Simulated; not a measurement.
Si$_{2}$H$_{7}$F: several calculations on one system

**1. Relaxation**

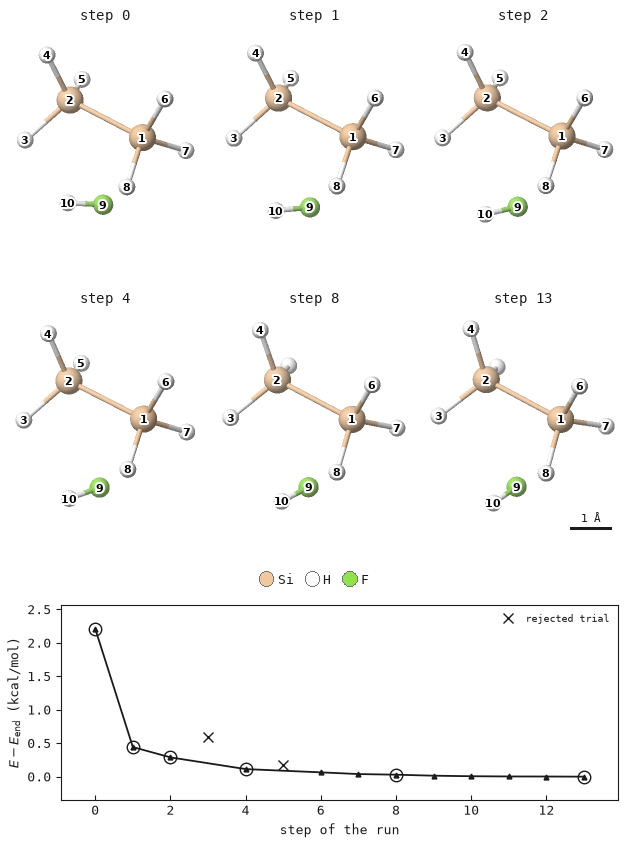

Frames of a relaxation of Si2H7F, marked on the history of the run. The picture is a ball-and-stick view, seen at a tilt.

The run was meant to prepare an end point of a later path (reaction) calculation, from a guessed geometry; whether the relaxed structure still is that end point isn't judged here.

Computed with an electronic-structure code, RKS r2SCAN/6-31G*.

Input file:
```yaml
crystal:
  periodic: [false, false, false]
  atoms:
    - { symbol: Si, position_ang: [0.221495, -0.039587, 0.108883] }
    - { symbol: Si, position_ang: [0.158884, -0.007859, 2.364908] }
    - { symbol: H, position_ang: [-1.007976, -0.799555, 2.887026] }
    - { symbol: H, position_ang: [1.368522, -0.635824, 2.977751] }
    - { symbol: H, position_ang: [0.023557, 1.371309, 2.914565] }
    - { symbol: H, position_ang: [1.638438, -0.232251, -0.337302] }
    - { symbol: H, position_ang: [-0.267888, 1.225281, -0.499204] }
    - { symbol: H, position_ang: [-0.55697, -1.194551, -0.427413] }
    - { symbol: F, position_ang: [-2.36961, 0.513328, 0.998434] }
    - { symbol: H, position_ang: [-2.384052, -0.200291, 1.600751] }
basis:
  gaussian: { orbitals: "6-31G*" }
hamiltonian:
  xc: r2scan
relax:
  f_tol: 0.03
  max_steps: 50
output:
  orbitals: {}
```

Launched with:
```bash
dft run input.yaml --threads 1 --pin off --max-ram 2048MiB --backend cpu --events-out ev --progress --plain --runs-dir out
```

Describe the path.

Over 11 accepted moves (13 points after the start) the energy falls by 2.21 kcal/mol. Largest force component: 1.2 eV/Å at the start, 0.014 eV/Å at the end. The line search rejected the trial steps at points 3, 5 of the run, counted from 0. The forces were under the threshold at step 7 (counted from 0), but the run went on from there. The largest move after the best rigid fit is that of H10, 0.48 Å. By element the largest moves are H 0.48 Å, F 0.27 Å, Si 0.10 Å. Some distances before and after: Si1–Si2 2.257 → 2.344 Å, Si1–H6 1.498 → 1.492 Å. From step 0 to 1: H10 moves most (0.20 Å), energy −1.77 kcal/mol. From step 1 to 2: H10 moves most (0.10 Å), energy −0.15 kcal/mol. From step 2 to 4: H3 moves most (0.08 Å), energy −0.18 kcal/mol. From step 4 to 8: H8 moves most (0.15 Å), energy −0.08 kcal/mol. From step 8 to 13: H10 moves most (0.09 Å), energy −0.03 kcal/mol.

| step | E − E(0), kcal/mol | largest force component, eV/Å | note |
| --- | --- | --- | --- |
| 0 | 0.00 | 1.2026 |  |
| 1 | -1.77 | 0.7080 |  |
| 2 | -1.92 | 0.6845 |  |
| 3 | -1.62 | 0.5705 | rejected |
| 4 | -2.10 | 0.1635 |  |
| 5 | -2.04 | 0.1132 | rejected |
| 6 | -2.15 | 0.0474 |  |
| 7 | -2.17 | 0.0072 |  |
| 8 | -2.18 | 0.2354 |  |
| 9 | -2.20 | 0.0755 |  |
| 10 | -2.20 | 0.0081 |  |
| 11 | -2.21 | 0.0955 |  |
| 12 | -2.21 | 0.0573 |  |
| 13 | -2.21 | 0.0143 |  |

**2. Relaxation**

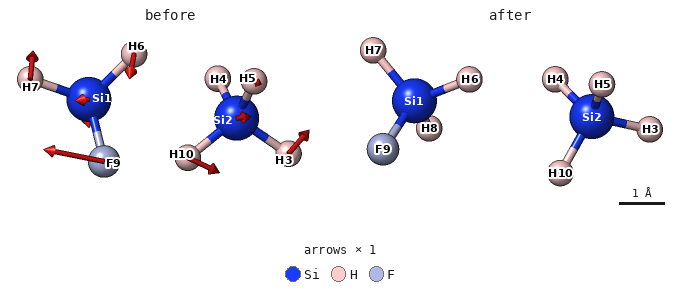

The structure of Si2H7F before (left) and after (right) a relaxation, at one scale. The red arrows give the displacements, at their true length.

A ball-and-stick model, seen at a tilt.

The run was meant to prepare an end point of a later path (reaction) calculation, from a guessed geometry; whether the relaxed structure still is that end point isn't judged here.

Theory: RKS r2SCAN/6-31G* in the program. Set-up: no spin polarisation; force threshold 0.03 eV/Å; at most 50 steps.

**Describe what moved and what it gained.**

The energy falls by 3.50 kcal/mol in 23 accepted moves (24 points after the start). The largest force component goes from 0.51 to 0.019 eV/Å. The line search rejected the trial step at point 23 of the run, counted from 0. The forces were under the threshold at step 5 (counted from 0), but the run went on from there. The largest move after the best rigid fit is that of F9, 1.47 Å. Largest moves by element: F 1.47 Å, H 0.86 Å, Si 0.39 Å. Some distances before and after: Si1–Si2 3.430 → 4.151 Å, Si2–H10 1.470 → 1.487 Å, Si1–F9 1.603 → 1.612 Å. Cost: 39 s on 1 thread of Intel(R) Xeon(R) 6975P-C (Granite Rapids) (shared host), peak memory 0.14 GiB.

**3. Path**

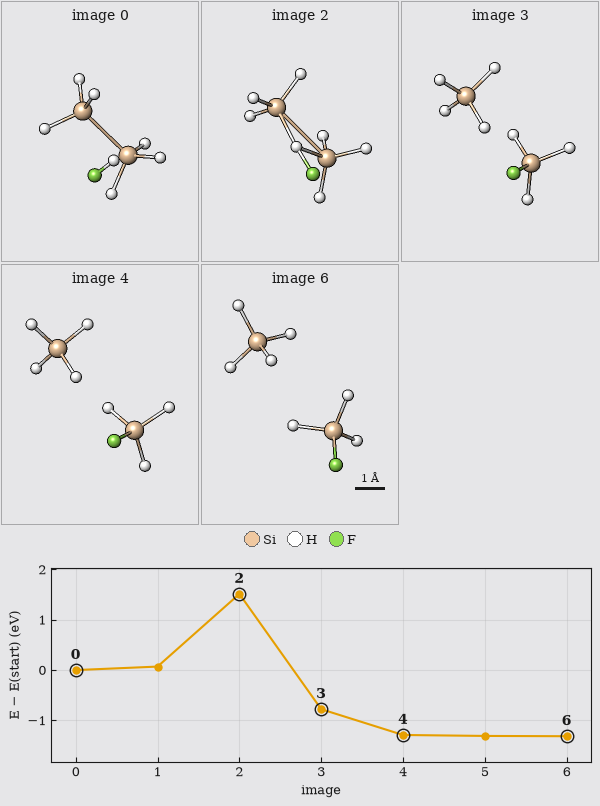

NEB run on Si₂H₇F, made up at the start of Si₂H₆ and HF. Images are numbered from 0 (start) to 6 (end). Style: ball-and-stick. Shown from a free direction.

The calculation used an electronic-structure code, RKS r2SCAN/6-31G*. Run with 5 movable images; climbing image; force threshold 0.05 eV/Å; iteration limit 60; starting path through a guess of the saddle point.

> Describe the mechanism and the energy profile.

Forward barrier 1.51 eV, backward barrier 2.83 eV, with image 2 at the top; the reaction energy is −1.31 eV. Breaking: F–H (0.94 → 4.38 Å), Si–Si (2.34 → 4.15 Å). Forming: F–Si (3.05 → 1.61 Å), H–Si (3.15 → 1.49 Å). The band is converged. At the top, the vibrational analysis gives one imaginary mode (1022i cm⁻¹), as a transition state must have.

Limits of the set-up: the start holds two separate molecules, 2.7 Å apart at their closest, whose relative position is a soft coordinate and is computed without a dispersion correction.

The run took 2.8 min on 1 thread of Intel(R) Xeon(R) 6975P-C (Granite Rapids) (shared host), peak memory 0.14 GiB.
